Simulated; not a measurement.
# C₂H₃ClS₂: geometry optimisation

Aim: relax C₂H₃ClS₂ at this level.

Computed with an electronic-structure code. Level: RKS PBE-D4/def2-SVP.

## (1) Where the work starts

8 atoms, charge 0, spin multiplicity 1.

Atoms are counted from 1 here; the program's logs count them from 0.

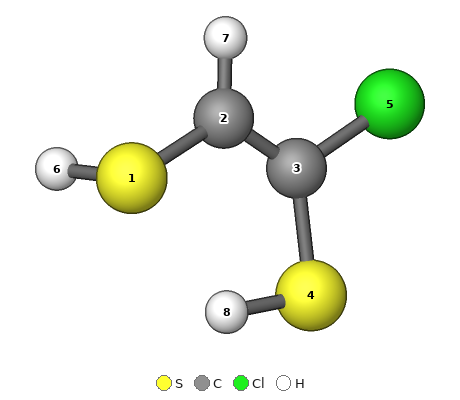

As it starts; sulfur yellow, carbon grey, chlorine green, hydrogen white; atoms are numbered from 1 in the order of the file.

Coordinates:

```xyz
8
charge 0, multiplicity 1
S    -0.2837    0.4921    1.7137
C     0.3312    0.7148    0.0658
C     0.4171   -0.3155   -0.8195
S    -0.1385   -1.9703   -0.6119
Cl    1.1535   -0.0478   -2.3767
H    -1.5142    1.0691    1.5412
H     0.7330    1.6981   -0.2233
H    -0.6062   -1.6976    0.6550
```

## (2) Relaxation

The input, input.yaml:

```yaml
crystal:
  periodic: [false, false, false]
  atoms:
    - { symbol: S, position_ang: [-0.283693, 0.492142, 1.713743] }
    - { symbol: C, position_ang: [0.331227, 0.714789, 0.065787] }
    - { symbol: C, position_ang: [0.417122, -0.315472, -0.819547] }
    - { symbol: S, position_ang: [-0.138522, -1.970276, -0.611917] }
    - { symbol: Cl, position_ang: [1.153477, -0.04785, -2.376723] }
    - { symbol: H, position_ang: [-1.514216, 1.069087, 1.541188] }
    - { symbol: H, position_ang: [0.733034, 1.698087, -0.223258] }
    - { symbol: H, position_ang: [-0.606231, -1.697606, 0.655027] }
basis:
  gaussian: { orbitals: def2-SVP }
hamiltonian:
  xc: pbe
  dispersion: d4
output:
  forces: true
relax:
  f_tol: 0.003
  max_steps: 120
```

The run is started by

```console
$ dft run input.yaml --threads 1 --pin off --max-ram 2560MiB --backend cpu --events-out ev --progress --plain --runs-dir out
```

Output (excerpt; [...] marks lines left out):

```text
Warning: RAYON_NUM_THREADS=1 ignored (pool sized by the plan → 1); use --threads N
[...]
Functional definition: PBE
[...]
1095 factors; their error is unknown
[...]
mean field -36286.10713991 eV, -1333.4898417848 hartree, gradient 6.9e-5 eV, S^2 0.000000; 0 other end points of the search recorded, 0 dependent functions left out
[...]
reference -36286.10716735 eV, -1333.4898427934 hartree; 32, 32 occupied and 65, 65 virtual orbitals, 1095 factors
relax step   1: F+E_penalty+E_count = -36286.37166823 eV  Δ(F+E_penalty+E_count) = +0.000e0 eV  max|allowed force component| = 1.017e-2 eV/Å  Δτ_max = 0.0000 Å  (28 SCF iters, accepted)
[...]
relax step   7: F+E_penalty+E_count = -36286.37171724 eV  Δ(F+E_penalty+E_count) = -7.059e-6 eV  max|allowed force component| = 4.009e-3 eV/Å  Δτ_max = 0.0085 Å  (32 SCF iters, accepted)
[...]
relax step   8: F+E_penalty+E_count = -36286.37171917 eV  Δ(F+E_penalty+E_count) = -1.925e-6 eV  max|allowed force component| = 1.810e-3 eV/Å  Δτ_max = 0.0029 Å  (24 SCF iters, accepted)
1095 factors; their error is unknown
[...]
mean field -36286.10708795 eV, -1333.4898398753 hartree, gradient 1.6e-5 eV, S^2 0.000000; 1 other end points of the search recorded, 0 dependent functions left out
[...]
reference -36286.10711537 eV, -1333.4898408830 hartree; 32, 32 occupied and 65, 65 virtual orbitals, 1095 factors
Total energy: -36286.37174659 eV, -1333.4995659009 hartree
Atom 0 at    -0.279501     0.497999     1.714586 Å, force     0.001624    -0.000514     0.000082 eV/Å
Atom 1 at     0.335070     0.717333     0.065662 Å, force    -0.001810     0.000142     0.000723 eV/Å
Atom 2 at     0.417015    -0.313828    -0.819083 Å, force     0.000222    -0.000351     0.001227 eV/Å
Atom 3 at    -0.145638    -1.965863    -0.609729 Å, force     0.000032     0.000111    -0.000617 eV/Å
Atom 4 at     1.150889    -0.049219    -2.377618 Å, force     0.000343     0.000195    -0.000929 eV/Å
Atom 5 at    -1.520793     1.047868     1.534499 Å, force    -0.000806     0.000511    -0.000619 eV/Å
Atom 6 at     0.741290     1.698763    -0.223289 Å, force     0.000468    -0.000072    -0.000263 eV/Å
Atom 7 at    -0.606134    -1.690152     0.659272 Å, force    -0.000073    -0.000021     0.000395 eV/Å
Dipole moment:    -0.230501     0.132657     0.134598 e Å
```

It took 23 s on 1 thread of Arm Neoverse V2, shared host; peak memory 0.13 GiB.

Relaxation path:

| step | energy from step 1 (eV) | largest force component (eV/Å) |
| --- | --- | --- |
| 1 | 0.0000 | 0.0102 |
| 2 | 0.0000 | 0.0155 |
| 3 | 0.0000 | 0.0048 |
| 4 | 0.0000 | 0.0016 |
| 5 | 0.0000 | 0.0032 |
| 6 | 0.0000 | 0.0056 |
| 7 | 0.0000 | 0.0040 |
| 8 | -0.0001 | 0.0018 |

Bonds that changed most:

```csv
bond,before (Å),after (Å),change (Å)
S1–H6,1.370,1.370,-0.000
S1–C2,1.773,1.773,+0.000
C3–Cl5,1.743,1.743,-0.000
C3–S4,1.758,1.758,-0.000
C2–H7,1.101,1.101,-0.000
S4–H8,1.378,1.378,+0.000
C2–C3,1.361,1.361,+0.000
```

## (3) Summary of results

```
             quantity      value
        energy gained  0.0001 eV
root mean square move    0.010 Å
        dipole moment     1.43 D
```

**Reading.** Bond lengths: S1–C2 1.773 Å, S1–H6 1.370 Å, C2–C3 1.361 Å, C2–H7 1.101 Å, C3–S4 1.758 Å, C3–Cl5 1.743 Å, S4–H8 1.378 Å. Angles: C2–S1–H6 98.2°, S1–C2–C3 122.1°, S1–C2–H7 118.8°, C3–C2–H7 118.9°, C2–C3–S4 128.0°, C2–C3–Cl5 119.4°, S4–C3–Cl5 112.6°, C3–S4–H8 91.6°. No frequencies were computed here.
